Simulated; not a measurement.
# 8 CH4 in a periodic box: molecular dynamics, part 2 of 3

Purpose: to see how the packed molecules move, order and perhaps react. The start is relaxed first. Runs: 300 steps of 0.5 fs under a Langevin thermostat at 250 K; 400 steps of 0.5 fs under a Langevin thermostat at 250 K. The molecules were packed at random to 0.47 g/cm³.

DFT LDA, plane waves, PAW, scalar-relativistic, no spin polarisation. The steps go on from the part before.

## Step 4: Run 1

300 steps of 0.5 fs under a Langevin thermostat at 250 K, from the relaxed start. H is given a mass of 2.014 u.

input.yaml

```yaml
crystal:
  lattice:
    - [7.683475, 0.0, 0.0]
    - [0.0, 7.683475, 0.0]
    - [0.0, 0.0, 7.683475]
  atoms:
    - { symbol: C, position: [0.94428433, 0.18588909, 0.15147206] }
    - { symbol: H, position: [0.99726128, 0.05929871, 0.19240063] }
    - { symbol: H, position: [0.88111183, 0.24731021, 0.2647818] }
    - { symbol: H, position: [0.84976013, 0.16594024, 0.04573416] }
    - { symbol: H, position: [1.05140645, 0.27001087, 0.10683899] }
    - { symbol: C, position: [0.65005053, 0.84975548, 0.21978866] }
    - { symbol: H, position: [0.74275372, 0.77115291, 0.29521725] }
    - { symbol: H, position: [0.51953999, 0.83880543, 0.2772159] }
    - { symbol: H, position: [0.64766797, 0.80423337, 0.08429588] }
    - { symbol: H, position: [0.69121805, 0.98638073, 0.2230384] }
    - { symbol: C, position: [0.09630286, 0.62800409, 0.40331851] }
    - { symbol: H, position: [0.1994671, 0.55057694, 0.34185755] }
    - { symbol: H, position: [-0.03011846, 0.58788806, 0.34969279] }
    - { symbol: H, position: [0.11862413, 0.76646062, 0.37676912] }
    - { symbol: H, position: [0.09779986, 0.60502485, 0.5445233] }
    - { symbol: C, position: [0.14405375, 0.92845221, 0.85066185] }
    - { symbol: H, position: [0.22387278, 1.02955949, 0.91287895] }
    - { symbol: H, position: [0.05223238, 0.87401874, 0.94620074] }
    - { symbol: H, position: [0.2295723, 0.82547536, 0.79920941] }
    - { symbol: H, position: [0.07096649, 0.98720252, 0.74263297] }
    - { symbol: C, position: [0.60950968, 0.47959917, 0.61194947] }
    - { symbol: H, position: [0.6791339, 0.5604037, 0.70718775] }
    - { symbol: H, position: [0.52058522, 0.38796538, 0.67808565] }
    - { symbol: H, position: [0.70289285, 0.40443142, 0.53437489] }
    - { symbol: H, position: [0.53315459, 0.56199382, 0.52347162] }
    - { symbol: C, position: [0.63980719, 0.99251616, 0.67414714] }
    - { symbol: H, position: [0.69420128, 1.09329552, 0.75962575] }
    - { symbol: H, position: [0.57824162, 0.89041551, 0.75290095] }
    - { symbol: H, position: [0.74373653, 0.93598109, 0.59398804] }
    - { symbol: H, position: [0.54118162, 1.05059899, 0.58849554] }
    - { symbol: C, position: [0.50455619, 0.30124179, 0.25031715] }
    - { symbol: H, position: [0.5403908, 0.21718672, 0.36035876] }
    - { symbol: H, position: [0.4484135, 0.22026876, 0.14644386] }
    - { symbol: H, position: [0.61980124, 0.37292706, 0.20468536] }
    - { symbol: H, position: [0.40780905, 0.39535731, 0.29797321] }
    - { symbol: C, position: [0.17573946, 0.17495032, 0.49065342] }
    - { symbol: H, position: [0.28866078, 0.16725677, 0.5778153] }
    - { symbol: H, position: [0.21779682, 0.21438201, 0.36054139] }
    - { symbol: H, position: [0.08255121, 0.27153132, 0.53995923] }
    - { symbol: H, position: [0.1125508, 0.04738939, 0.48106349] }
basis:
  ecutwfc: 420.0
kpoints:
  mp_grid: { grid: [1, 1, 1] }
hamiltonian:
  xc: lda
scf:
  occupations: { method: fermi_dirac, width: 0.05 }
  lower_state_search: "off"
md:
  timestep: 0.5
  n_steps: 300
  ensemble: nvt_langevin
  temperature: 250.0
  initial_velocities: maxwell_boltzmann
  seed: 414053
  friction: 0.02
  masses: [{ species: H, mass: 2.014 }]
```

Run with:

```sh
$ dft run input.yaml --threads 1 --pin off --max-ram 3072MiB --backend cpu --events-out ev --progress --plain --runs-dir out
```

Log, cut to the lines that bear on the results:

```text
Warning: md: disabling space-group detection — thermal motion breaks the input geometry's symmetry, so no spatial operation reduces the k-mesh or symmetrises the density; time reversal is kept, so that k and −k are solved as one point where they differ and the mesh holds both, and exact [...]
Warning: RAYON_NUM_THREADS=1 ignored (pool sized by the plan → 1); use --threads N
[...]
Pseudopotentials: kind: paw
Pseudopotential: C, paw, valence charge 4, recommended cutoff 420 eV (normal), C.paw
Pseudopotential: H, paw, valence charge 1, recommended cutoff 420 eV (normal), H.paw
[...]
Basis set: ecut = 420 eV, 8829 PW (Γ)
Bands: 72, of which v1, the nominal top of the filled ones, is band 32 counted from 1 (31 counted from 0)
Symmetry: 1 space group operations
k-points: 1
[...]
SCF iter   1: F=—  HF=-2450.273197 eV  |F-HF|=—  |Δ(HF+E_count)|=         —  Δρ=8.21e-3  dr2=1.81e-1  ethr=1.77e-3  ⟨swp⟩=6.0  Hψ=346  notcnv=0  defer=21
[...]
md step     0: t =     0.00 fs  T =   243.7 K  F+E_penalty+E_count = -2450.22410432 eV  E_kin = 1.260285 eV  (8 SCF iters)
[...]
md step     5: t =     2.50 fs  T =   170.1 K  F+E_penalty+E_count = -2449.89420779 eV  E_kin = 0.879357 eV  (4 SCF iters)
md step     6: t =     3.00 fs  T =   157.5 K  F+E_penalty+E_count = -2449.82480469 eV  E_kin = 0.814451 eV  (4 SCF iters)
```

## Step 5: More of the same log: dynamics from the start

Output, continued, cut to the lines that bear on the results:

```text
md step     7: t =     3.50 fs  T =   160.3 K  F+E_penalty+E_count = -2449.77712567 eV  E_kin = 0.828677 eV  (5 SCF iters)
[...]
md step    23: t =    11.50 fs  T =   174.2 K  F+E_penalty+E_count = -2449.61949992 eV  E_kin = 0.900501 eV  (4 SCF iters)
[...]
md step    39: t =    19.50 fs  T =   229.7 K  F+E_penalty+E_count = -2449.84612259 eV  E_kin = 1.187793 eV  (4 SCF iters)
[...]
  atom   3  H      0.66791159     0.77593903    -0.21037515
  atom   4  H      0.38119275    -0.05522738     0.12030888
  atom   5  H      0.16276141     0.93602765     0.57309652
  atom   6  C      2.12965396     0.40610105    -0.19383612
  atom   7  H     -0.88496192    -0.29479077    -0.34560871
  atom   8  H     -0.85080295    -0.04750808     0.83358868
[...]
--- MD trajectory: 300 steps, t = 0.0 → 150.0 fs ---
  final state: T = 213.8 K   F+E_penalty+E_count = -2449.49752674 eV   E_kin = 1.105496 eV
```

It took 5.6 min on 1 thread of Arm Neoverse V1, shared host; peak memory 0.38 GiB.

## Step 6: The trajectory

One step in 22; energies are changes from step 0; msd is the mean square displacement from the start, the centre of mass held:

```
time (fs)  T (K)  potential energy change (meV/atom)  msd H (Å²)  msd C (Å²)
      0.0    244                                 0.0       0.000       0.000
     11.0    167                                15.9       0.018       0.004
     22.0    240                                 8.5       0.060       0.017
     33.0    229                                17.8       0.126       0.037
     44.0    220                                12.2       0.219       0.059
     55.0    224                                11.5       0.299       0.097
     66.0    196                                19.5       0.399       0.126
     77.0    281                                12.6       0.507       0.149
     88.0    229                                17.0       0.609       0.182
     99.0    237                                18.3       0.722       0.200
    110.0    240                                18.0       0.800       0.224
    121.0    230                                20.6       0.879       0.232
    132.0    205                                18.4       0.933       0.237
    143.0    207                                16.3       0.985       0.244
    150.0    214                                18.2       1.008       0.256
```

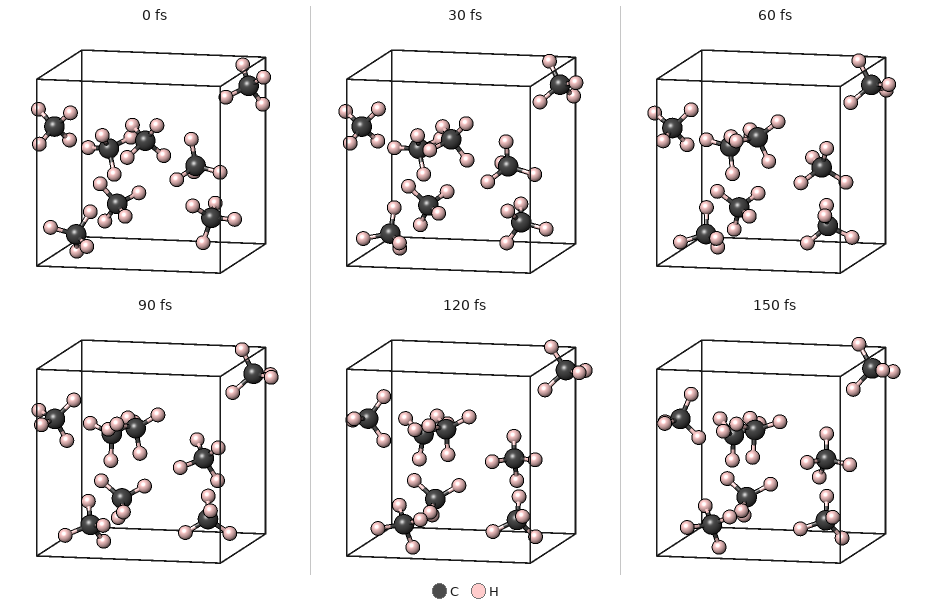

Six frames of the run, seen slightly off an axis. Each atom of the cell is drawn once. Atoms are followed across the cell's faces. Sticks are the contacts of the first frame, kept unless stretched by 40 %.

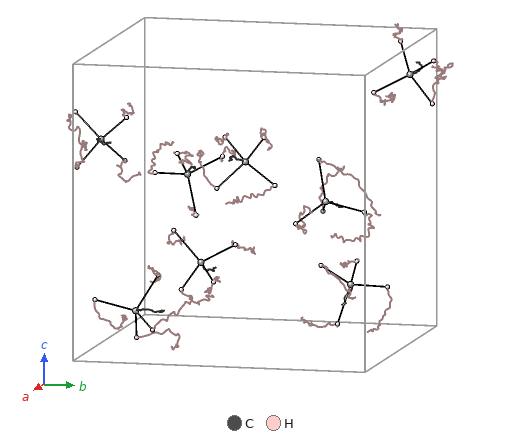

The track of every atom over the whole run, drawn from its starting place (pale balls).

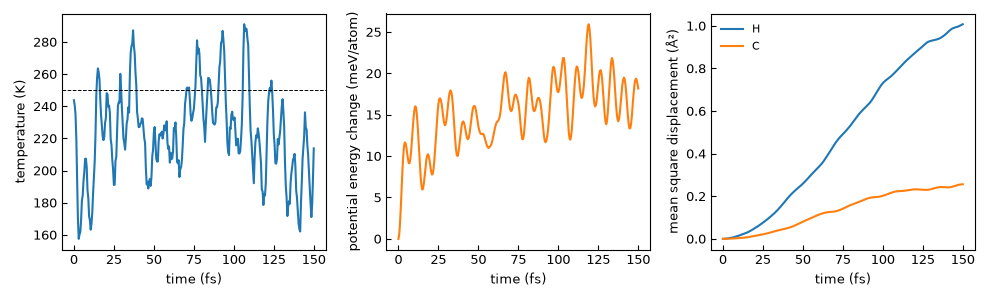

Time series of the run, each on its own scale. The dashed line is the set temperature.

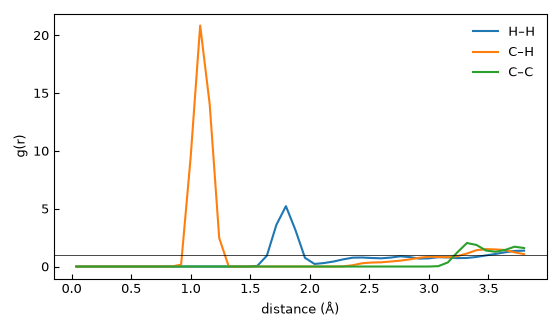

Pair distribution functions over the second half of the run, in bins of 0.08 Å, lightly smoothed, out to 3.8 Å.

First peaks of g(r) (not always the tallest), and, where a minimum follows, the mean number of second-named atoms round a first-named one up to the next minimum:

```
pair  peak (Å)  height  minimum (Å)  neighbours
 H–H      1.80     5.2         2.04         3.1
 C–H      1.08    20.8         1.32         4.0
 C–C      3.32     2.0            -           -
```

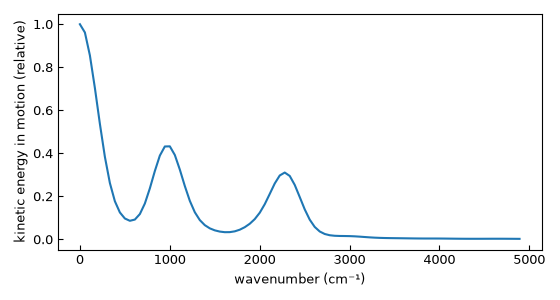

Power spectrum of the mass-weighted velocities; a run of 150 fs resolves no finer than about 440 cm⁻¹.

## Step 7: Snapshots as a file

Positions (Å) and forces (eV/Å):

```xyz
40
Lattice="7.683 0.000 0.000 0.000 7.683 0.000 0.000 0.000 7.683" Properties=species:S:1:pos:R:3:forces:R:3 pbc="T T T" time_fs=75.0 T=238 dE=0.6558
C     7.458    1.969    1.188   -0.128    0.087    0.689
H     7.822    1.013    0.783    0.110    0.157    0.120
H     7.121    1.844    2.249   -0.433   -0.162   -0.821
H     6.708    2.387    0.499   -0.116   -0.071    0.307
H     8.258    2.702    1.330    0.324    0.008   -0.506
C     4.925    6.345    1.305    0.618    0.883    0.266
H     5.930    6.609    1.755   -0.941   -0.278   -0.356
H     4.191    6.086    2.085    0.110    0.124   -0.076
H     5.022    5.533    0.607    0.249   -0.829   -0.255
H     4.579    7.181    0.673   -0.060    0.118    0.395
C     0.414    5.045    2.989    0.597    1.132   -3.388
H     1.124    4.325    2.491   -0.484    0.484    0.655
H    -0.433    4.555    3.384   -1.243   -0.847    0.449
H     0.064    5.777    2.120    0.555   -1.266    1.666
H     0.878    5.625    3.757    0.635    0.521    0.657
C     1.156    7.298    6.591   -0.588   -0.945   -1.093
H     1.887    8.117    6.583   -0.357    0.187    0.009
H     1.059    6.867    7.595    0.382   -0.331   -0.027
H     1.475    6.553    5.784   -0.140    0.492    1.201
H     0.105    7.557    6.304    0.725    0.462    0.112
C     5.164    3.428    4.876    0.762    0.574    1.169
H     5.263    4.305    5.553   -0.150   -0.188   -0.350
H     4.279    2.865    5.170   -0.204   -0.135   -0.305
H     6.070    2.841    5.049    0.078   -0.370    0.108
H     5.221    3.750    3.850   -0.462    0.200   -0.679
C     5.133    7.675    5.155    0.482    0.031   -0.132
H     5.169    8.481    5.925   -0.225   -0.646   -0.246
H     4.656    6.728    5.442   -0.096    0.279    0.350
H     6.164    7.431    4.852    0.032    0.059    0.086
H     4.644    8.040    4.247   -0.214    0.212   -0.076
C     3.689    2.417    1.693    2.294   -0.774    0.210
H     3.837    1.546    2.366   -0.114    0.195   -0.317
H     3.242    2.095    0.759   -0.018   -0.069   -0.429
H     4.713    2.897    1.579   -1.029   -0.428   -0.218
H     3.062    3.093    2.197   -1.066    1.145    0.735
C     1.416    1.430    3.933   -0.511   -0.734    0.198
H     2.389    1.624    4.426   -0.212    0.004   -0.302
H     1.456    1.551    2.821    0.245   -0.334    0.804
H     0.667    2.160    4.300    0.190   -0.121    0.044
H     1.064    0.391    4.262    0.401    1.173   -0.654
40
Lattice="7.683 0.000 0.000 0.000 7.683 0.000 0.000 0.000 7.683" Properties=species:S:1:pos:R:3:forces:R:3 pbc="T T T" time_fs=150.0 T=214 dE=0.7266
C     7.211    2.077    1.176   -0.060   -3.133   -0.201
H     8.026    1.243    1.150   -1.199    1.261   -0.426
H     6.396    1.599    1.799    0.668    0.776   -0.210
H     6.767    2.266    0.180    0.381   -0.055    0.120
H     7.673    2.938    1.593    0.163    0.936    0.573
C     4.899    6.277    1.153    2.130    0.406   -0.194
H     5.866    6.798    1.443   -0.885   -0.295   -0.346
H     4.329    6.173    2.047   -0.851   -0.048    0.834
H     5.204    5.286    0.807   -0.130   -0.185   -0.167
H     4.399    6.830    0.362   -0.262    0.129   -0.143
C     0.249    5.144    2.890   -0.818   -0.589   -0.714
H     1.163    4.578    2.880    0.815   -0.394    0.241
H    -0.258    5.041    3.851   -0.199   -0.218    0.096
H    -0.357    4.707    2.048    0.140    0.685    0.750
H     0.473    6.185    2.739    0.081    0.717   -0.310
C     1.237    7.323    6.868   -0.602   -2.276   -0.973
H     2.107    7.968    6.951    0.593   -0.136   -0.163
H     1.079    6.722    7.815    0.005    0.731   -0.745
H     1.262    6.529    5.978    0.412    1.621    1.623
H     0.400    7.983    6.632   -0.404    0.002    0.285
C     5.393    3.432    4.834    0.058    1.571   -0.648
H     5.487    4.496    5.227   -0.130   -1.071   -0.637
H     4.452    2.992    5.152   -0.243   -0.124    0.092
H     6.226    2.865    5.187    0.734   -0.645    0.728
H     5.506    3.362    3.724   -0.364    0.415    0.472
C     4.911    7.876    5.090    1.270   -0.941    0.765
H     4.781    8.296    6.103   -0.322   -0.110   -0.265
H     4.232    7.067    4.833   -0.307   -0.304    0.309
H     5.961    7.482    5.053   -0.586    0.156   -0.069
H     4.814    8.617    4.338   -0.081    1.049   -0.764
C     3.558    2.632    1.754    0.218   -0.113    0.127
H     3.511    1.810    2.476    0.052    0.001    0.034
H     2.915    2.367    0.903   -0.325    0.387    0.172
H     4.572    2.669    1.358    0.373    0.179   -0.022
H     3.336    3.581    2.286   -0.191   -0.327   -0.462
C     1.504    1.592    3.946   -0.605    0.147    2.385
H     2.550    1.410    4.259   -0.286    0.185   -0.091
H     1.382    1.499    2.889   -0.173    0.136   -0.799
H     1.104    2.549    4.395    0.634   -0.383   -0.798
H     0.869    0.858    4.494    0.294   -0.143   -0.457
```

Reading of run 1. Against a set 250 K the second half averages 226 K with a spread of 30 K (in equilibrium 40 atoms would scatter by about 32 K, over a far longer run). Over the second half H atoms stand 0.9 Å (root mean square) from where they began, and the farthest move is 2.1 Å.

(Continued in part 3 of 3.)
